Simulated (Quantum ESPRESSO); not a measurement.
# Energy and gap at +3 % biaxial strain: honeycomb AlP, 1 layer

Method. Quantum ESPRESSO 7.5 driven by ASE, PBE, GBRV ultrasoft, ESM (bc1); atomic heights clamped; cell area 13.447 Å² at zero strain.

```
strain (%)  energy (meV a cell)  gap on the mesh (eV)
        −3                86.14                 2.557
      −1.5                19.59                 2.436
         0                 0.00                 2.290
      +1.5                21.26                 1.952
```

To predict: What are energy and gap at +3 %, and how stiff is the sheet?

By hand: About zero, E'' = (19.59 + 21.26 − 2 × 0.00)/1.5² = 18.16 meV per %² and E' = (21.26 − 19.59)/3 = 0.56 meV per %. With E = A K ε², where K = (C11 + C22)/2 + C12 (C11 + C12 for a hexagonal sheet), K = 18.16 × 10/(2 × 13.447) × 16.02 = 108 N/m. The parabola gives E(+3 %) = 0.00 + 3 × (0.56) + 4.5 × 18.16 = 83.4 meV. Continuing the last slope, the gap is 2 × 1.952 − 2.290 = 1.614 eV.

**The withheld run.** E = 77.8 meV and the gap 1.615 eV. The parabola misses by +5.5 meV, too high, since bonds soften under tension. The gap's line misses by −0.001 eV.

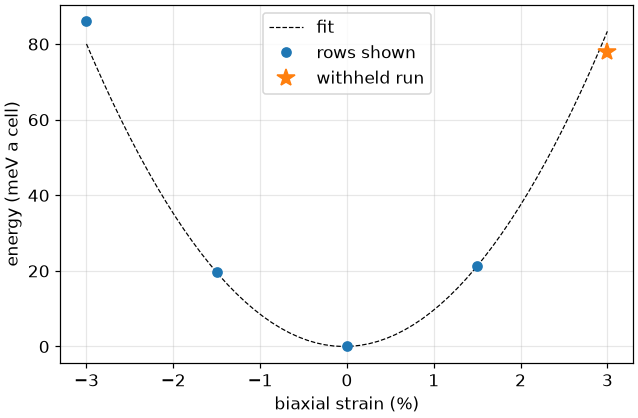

The rows shown, the fit and the withheld run.

Caveats: Clamped heights stiffen sheets with several planes. Semilocal gap, no spin-orbit coupling.

Cost of the run (Quantum ESPRESSO, whole script of 5 runs, PBE, AlP, k-mesh 12×12×1, cutoff 40 Ry): 1.8 min of wall time on 2 MPI ranks of Arm Neoverse V1, shared host.

[Logs are printed without paths, hosts, clocks, repeated set-up lines and the standing remarks that a program may print on its own settings, such as how far it seeks lower states.]
